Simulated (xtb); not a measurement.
AlH12SO5 (charge +3): geometry relaxation (part 1 of 5)

System: AlH12SO5, charge +3.
Method: GFN2-xTB (xtb 6.7.1).

The geometry comes from this level: GFN2-xTB.

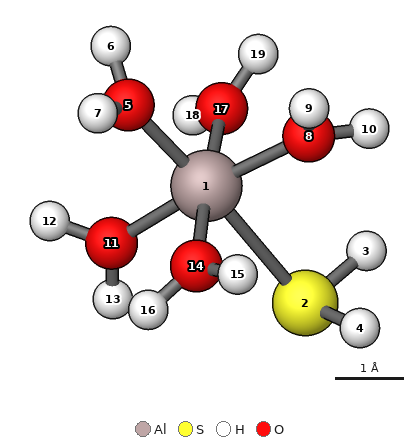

**Figure 1.** The starting structure (ball-and-stick view, seen at a tilt; atoms are numbered from 1 in the order of the input). Sticks mark near contacts. Bond lengths as drawn: Al–O 1.85 Å, Al–S 2.55 Å, H–O 0.97 Å and H–S 1.32 Å.

## Summary

```tsv
quantity	value
outcome	converged
electrons treated	48
total energy	−29.325314 hartree
dispersion energy	−0.009740 hartree
basis functions	52
HOMO	−22.88 eV
LUMO	−17.04 eV
hardware	1 thread of Intel Xeon @ 2.70GHz, 189 GiB of memory available, shared host
peak memory	0.074 GiB
```

## Input (coord)
```
$coord
     -0.111512738614      0.026021528736     -0.245437629066  al
     -0.659684492846     -0.216241360441      4.539122151351  s
      0.692603521937     -2.236963300026      5.103753420128  h
      1.086290165480      1.398510715791      5.300152656260  h
      0.072206435222      0.256757088553     -3.736536568961  o
      0.124514054352     -1.143662250624     -4.903688115314  h
      0.144431767705      1.782616447882     -4.733423791485  h
      3.362087337367     -0.124003828298      0.140047603096  o
      4.545849576355      0.705491454107     -0.979860790141  h
      4.363755566986     -1.053446725434      1.350417185919  h
     -3.608299754144      0.144620740318     -0.295742138504  o
     -4.634969060392      0.013643822620     -1.805463236729  h
     -4.755798148801      0.331911496529      1.111196755802  h
      0.035281186747      3.513114249247      0.045977036612  o
      1.483794055795      4.558378460561      0.427966275444  h
     -1.393295071687      4.642244505972     -0.100590121614  h
     -0.210118647797     -3.473845740377     -0.372294943813  o
     -1.710485601705     -4.495186018954     -0.167883268912  h
      1.173368745303     -4.629961286162     -0.677712480075  h
$end
```

## File .CHRG
```
3
```

## File .UHF
```
0
```

Launched with:
```bash
xtb coord --gfn 2 --opt vtight | tee run.log
```

## Output
```
* xtb version 6.7.1
   ID    Z sym.   atoms
    1   13 al     1
    2   16 s      2
    3    1 h      3, 4, 6, 7, 9, 10, 12, 13, 15, 16, 18, 19
    4    8 o      5, 8, 11, 14, 17

           -------------------------------------------------
          |                Calculation Setup                |
           -------------------------------------------------

          program call               : xtb coord --gfn 2 --opt vtight
          coordinate file            : coord
          omp threads                :                     1

           -------------------------------------------------
          |                 G F N 2 - x T B                 |
           -------------------------------------------------

      * Hamiltonian:
        H0-scaling (s, p, d)           1.850000    2.230000    2.230000
        zeta-weighting                 0.500000
      * Dispersion:
        s8                             2.700000
        a1                             0.520000
        a2                             5.000000
        s9                             5.000000
      * Repulsion:
        kExp                           1.500000    1.000000
        rExp                           1.000000
      * Coulomb:
        alpha                          2.000000
        third order                    shell-resolved
        anisotropic                    true
        a3                             3.000000
        a5                             4.000000
        cn-shift                       1.200000
        cn-exp                         4.000000
        max-rad                        5.000000

          ...................................................
          :                      SETUP                      :
          :.................................................:
          :  # basis functions                  52          :
          :  # atomic orbitals                  50          :
          :  # shells                           28          :
          :  # electrons                        48          :
          :  max. iterations                   250          :
          :  Hamiltonian                  GFN2-xTB          :
          :  restarted?                      false          :
          :  GBSA solvation                  false          :
          :  PC potential                    false          :
          :  electronic temp.          300.0000000     K    :
          :  accuracy                    1.0000000          :
          :  -> integral cutoff          0.2500000E+02      :
          :  -> integral neglect         0.1000000E-07      :
          :  -> SCF convergence          0.1000000E-05 Eh   :
          :  -> wf. convergence          0.1000000E-03 e    :
          :  Broyden damping             0.4000000          :
          :  net charge                          3          :
          :  unpaired electrons                  0          :
          ...................................................

 iter      E             dE          RMSdq      gap      omega  full diag
   1    -29.4797952 -0.294798E+02  0.591E+00    6.38       0.0  T
   2    -29.5087397 -0.289445E-01  0.319E+00    6.17       1.0  T
   3    -29.5130058 -0.426612E-02  0.102E+00    5.73       1.0  T
   4    -29.5206205 -0.761463E-02  0.491E-01    5.96       1.0  T
   5    -29.5209067 -0.286219E-03  0.183E-01    5.98       1.0  T
   6    -29.5209838 -0.771222E-04  0.118E-01    6.07       1.0  T
   7    -29.5210136 -0.297670E-04  0.373E-02    6.04       1.0  T
   8    -29.5210348 -0.212096E-04  0.150E-02    6.05       1.5  T
   9    -29.5210368 -0.203118E-05  0.803E-03    6.06       2.9  T
  10    -29.5210372 -0.392509E-06  0.110E-03    6.06      20.8  T
  11    -29.5210372 -0.773712E-08  0.379E-04    6.06      60.5  T
  12    -29.5210372  0.120639E-09  0.198E-04    6.06     115.7  T

   *** convergence criteria satisfied after 12 iterations ***

         #    Occupation            Energy/Eh            Energy/eV
      -------------------------------------------------------------
         1        2.0000           -1.2039916             -32.7623
       ...           ...                  ...                  ...
        18        2.0000           -0.9926538             -27.0115
        19        2.0000           -0.9856578             -26.8211
        20        2.0000           -0.9792136             -26.6458
        21        2.0000           -0.9745719             -26.5195
        22        2.0000           -0.9253617             -25.1804
        23        2.0000           -0.9127951             -24.8384
        24        2.0000           -0.8377636             -22.7967 (HOMO)
        25                         -0.6150963             -16.7376 (LUMO)
        26                         -0.6142097             -16.7135
        27                         -0.5372761             -14.6200
        28                         -0.4696437             -12.7797
        29                         -0.4621971             -12.5770
       ...                                ...                  ...
        50                          1.2748184              34.6896
      -------------------------------------------------------------
                  HL-Gap            0.2226674 Eh            6.0591 eV
             Fermi-level           -0.7264300 Eh          -19.7672 eV

 SCC (total)                   0 d,  0 h,  0 min,  0.015 sec
 SCC setup                      ...        0 min,  0.000 sec (  0.773%)
 Dispersion                     ...        0 min,  0.000 sec (  0.537%)
 classical contributions        ...        0 min,  0.000 sec (  0.202%)
 integral evaluation            ...        0 min,  0.002 sec ( 15.776%)
 iterations                     ...        0 min,  0.007 sec ( 48.031%)
 molecular gradient             ...        0 min,  0.005 sec ( 33.755%)
 printout                       ...        0 min,  0.000 sec (  0.864%)

         :::::::::::::::::::::::::::::::::::::::::::::::::::::
         ::                     SUMMARY                     ::
         :::::::::::::::::::::::::::::::::::::::::::::::::::::
         :: total energy             -29.321025430174 Eh    ::
         :: gradient norm              0.025940139415 Eh/a0 ::
         :: HOMO-LUMO gap              6.059087022454 eV    ::
         ::.................................................::
         :: SCC energy               -29.520925741928 Eh    ::
         :: -> isotropic ES            0.762248304042 Eh    ::
         :: -> anisotropic ES         -0.039069026039 Eh    ::
         :: -> anisotropic XC          0.002724781971 Eh    ::
         :: -> dispersion             -0.009909753931 Eh    ::
         :: repulsion energy           0.199900311753 Eh    ::
         :: add. restraining           0.000000000000 Eh    ::
         :: total charge               3.000000000000 e     ::
         :::::::::::::::::::::::::::::::::::::::::::::::::::::

      -----------------------------------------------------------
     |                   =====================                   |
     |                        A N C O P T                        |
     |                   =====================                   |
     |               Approximate Normal Coordinate               |
     |                Rational Function Optimizer                |
      -----------------------------------------------------------
      -----------------------------------------------------------
     |                   =====================                   |
     |                        A N C O P T                        |
     |                   =====================                   |
     |               Approximate Normal Coordinate               |
     |                Rational Function Optimizer                |
      -----------------------------------------------------------

          ...................................................
          :                      SETUP                      :
          :.................................................:
          :   optimization level         verytight          :
          :   max. optcycles                   380          :
          :   ANC micro-cycles                  20          :
          :   degrees of freedom                51          :
          :.................................................:
          :   RF solver                   davidson          :
          :   write xtbopt.log                true          :
          :   linear?                        false          :
          :   energy convergence         0.1000000E-06 Eh   :
          :   grad. convergence          0.2000000E-03 Eh/α :
          :   maxmium RF displ.          1.0000000          :
          :   Hlow (freq-cutoff)         0.1000000E-01      :
          :   Hmax (freq-cutoff)         5.0000000          :
          :   S6 in model hess.         20.0000000          :
          ...................................................

generating ANC from exact Hessian ...
Using Lindh-Hessian (1995)
 Shifting diagonal of input Hessian by    9.8554198729194440E-003
 Lowest  eigenvalues of input Hessian
    0.000000    0.000000    0.000000    0.000000    0.000000    0.000000
    0.010000    0.010367    0.010492    0.012107    0.012246    0.013984
    0.014561    0.014912    0.016546    0.018062    0.018502    0.022131
 Highest eigenvalues
    1.492069    1.495915    1.501838    1.545996    1.640154    1.650208

........................................................................
.............................. CYCLE    1 ..............................
........................................................................

 iter      E             dE          RMSdq      gap      omega  full diag
   1    -29.5210372 -0.295210E+02  0.332E-05    6.06       0.0  T
   2    -29.5210372 -0.486722E-12  0.236E-05    6.06     970.7  T
   3    -29.5210372  0.675016E-13  0.140E-05    6.06    1641.3  T
     SCC iter.                  ...        0 min,  0.002 sec
     gradient                   ...        0 min,  0.005 sec
 * total energy  :   -29.3210254 Eh     change       -0.2289298E-09 Eh
   gradient norm :     0.0259405 Eh/α   predicted     0.0000000E+00 (-100.00%)
   displ. norm   :     0.2994858 α      lambda       -0.3778548E-02
   maximum displ.:     0.2289231 α      in ANC's #5, #25, #26, ...

........................................................................
.............................. CYCLE    2 ..............................
........................................................................

 iter      E             dE          RMSdq      gap      omega  full diag
   1    -29.5142943 -0.295143E+02  0.457E-01    5.92       0.0  T
   2    -29.5143539 -0.595922E-04  0.244E-01    5.93       1.0  T
   3    -29.5143580 -0.402899E-05  0.101E-01    5.93       1.0  T
   4    -29.5143643 -0.634289E-05  0.340E-02    5.93       1.0  T
   5    -29.5143646 -0.330657E-06  0.558E-03    5.93       4.1  T
   6    -29.5143647 -0.740312E-07  0.205E-03    5.93      11.2  T
   7    -29.5143647 -0.249760E-08  0.958E-04    5.93      24.0  T
   8    -29.5143647 -0.519659E-09  0.256E-04    5.93      89.7  T
     SCC iter.                  ...        0 min,  0.005 sec
     gradient                   ...        0 min,  0.005 sec
 * total energy  :   -29.3235320 Eh     change       -0.2506611E-02 Eh
   gradient norm :     0.0130078 Eh/α   predicted    -0.2058760E-02 ( -17.87%)
   displ. norm   :     0.3408395 α      lambda       -0.3024638E-02
   maximum displ.:     0.1552905 α      in ANC's #3, #25, #26, ...

........................................................................
.............................. CYCLE    3 ..............................
........................................................................

 iter      E             dE          RMSdq      gap      omega  full diag
   1    -29.5061837 -0.295062E+02  0.285E-01    5.63       0.0  T
   2    -29.5062461 -0.624076E-04  0.144E-01    5.69       1.0  T
   3    -29.5062484 -0.226840E-05  0.101E-01    5.70       1.0  T
   4    -29.5062570 -0.868018E-05  0.313E-02    5.72       1.0  T
   5    -29.5062577 -0.702151E-06  0.126E-02    5.72       1.8  T
   6    -29.5062578 -0.276274E-07  0.568E-03    5.72       4.0  T
   7    -29.5062578 -0.389782E-07  0.100E-03    5.72      22.9  T
   8    -29.5062578 -0.342325E-09  0.194E-04    5.72     118.2  T
     SCC iter.                  ...        0 min,  0.005 sec
     gradient                   ...        0 min,  0.005 sec
 * total energy  :   -29.3249791 Eh     change       -0.1447050E-02 Eh
   gradient norm :     0.0118163 Eh/α   predicted    -0.1688011E-02 (  16.65%)
   displ. norm   :     0.0892167 α      lambda       -0.3360786E-03
   maximum displ.:     0.0528241 α      in ANC's #3, #18, #26, ...

........................................................................
.............................. CYCLE    4 ..............................
........................................................................
```

Time and hardware: the xtb run behind this (19 atoms in its input) took 0.33 s on one thread of Intel Xeon at 2.7 GHz. The machine was shared with other jobs.
